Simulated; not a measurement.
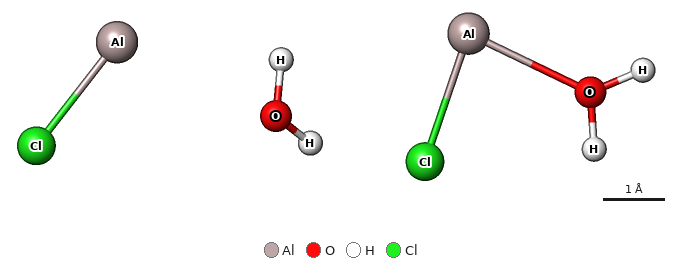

Two geometries of AlH₂OCl, drawn at one scale. One is the start of a relaxation, the other its converged end. Style: ball-and-stick. Shown face on.

Theory: RHF/cc-pVDZ. Set-up: no spin polarisation; force threshold 0.03 eV/Å; at most 50 steps.

Which geometry has the lower energy?

Answer. The right one is the relaxed one. The run was meant to prepare an end point of a later path (reaction) calculation, from a guessed geometry; whether the relaxed structure still is that end point isn't judged here. Over 13 accepted moves (15 points after the start) the energy falls by 0.329 eV. The largest force component goes from 1.1 to 0.0073 eV/Å. The line search rejected the trial steps at points 2, 12 of the run, counted from 0. The atom that moves furthest after the best rigid fit is an H atom (0.98 Å). Largest moves by element: H 0.98 Å, Cl 0.86 Å, O 0.65 Å, Al 0.31 Å. Among the contacts that change: Al–O 2.974 → 2.254 Å, Al–Cl 2.195 → 2.254 Å, H–O 0.970 → 0.948 Å, H–O 0.947 → 0.951 Å. New bonds form, among them: Al–O (2.97 → 2.25 Å). Among the angles between lasting bonds that change: H–O–H 104.8° → 108.9°.

Limits of the set-up: the start holds two separate molecules, 2.8 Å apart at their closest, whose relative position is a soft coordinate and is computed without a dispersion correction; Hartree-Fock leaves out electron correlation.

Run time: the run behind this (5 atoms in its input) took 13 s of wall time on one thread of Arm Neoverse V2, with a peak memory of 0.12 GiB. Launch command: `dft run input.yaml --threads 1 --pin off --max-ram 2048MiB --backend cpu --events-out ev --progress --plain --runs-dir out`. The host was shared, and the program was a development build.
